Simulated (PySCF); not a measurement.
C₆H₁₄P⁺, SMILES CC[C@@H]1[C@H](C)[P@H+]1C, geometry in Å:

```xyz
21

C      2.3824    -1.0746     0.3832
C      1.6750     0.2646     0.2139
C      0.3595     0.0877    -0.5062
C     -0.8136     1.0784    -0.3498
C     -0.6842     2.3047     0.5182
P     -1.0788    -0.5598     0.3835
C     -2.2151    -1.7591    -0.3579
H      1.7658    -1.7585     0.9681
H      2.5850    -1.5327    -0.5815
H      3.3279    -0.9381     0.8991
H      2.2993     0.9400    -0.3747
H      1.5212     0.7237     1.1917
H      0.4723    -0.3264    -1.5067
H     -1.3725     1.2574    -1.2659
H     -1.6556     2.7712     0.6634
H     -0.2628     2.0760     1.4945
H     -0.0340     3.0272     0.0281
H     -0.9565    -0.5722     1.7501
H     -1.8815    -2.7742    -0.1390
H     -2.2209    -1.6043    -1.4377
H     -3.2218    -1.6138     0.0356
```

GIAO shifts, PBE0/pcSseg-1 in PySCF 2.14.0, at a GFN2-xTB geometry (no frequency check), against PH₃ for ³¹P computed at the same level (³¹P: the usual scale starts at 85 % H₃PO₄ instead). Gas phase, fully decoupled, line heights follow the number of nuclei, widths are arbitrary (no quadrupolar broadening); values of one conformer, averaged over methyl-type rotors and exact or near symmetry; other conformers aren't averaged in.

> How many ³¹P lines appear, and where?

1 signal.


| δ (ppm) | nuclei | atoms |
| --- | --- | --- |
| 144.3 | 1 | P6 |

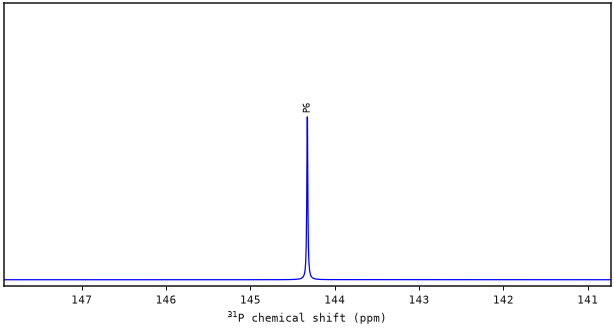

Note: the tight-binding geometry is rougher than a DFT one and adds to the error.

Time and hardware: a run of the PBE0/pcSseg-1 NMR shielding calculation behind this (21 atoms in its input) took 23 s on one thread of Arm Neoverse V2, with a peak memory of 0.87 GiB. The host was shared with other jobs, which can slow a run.
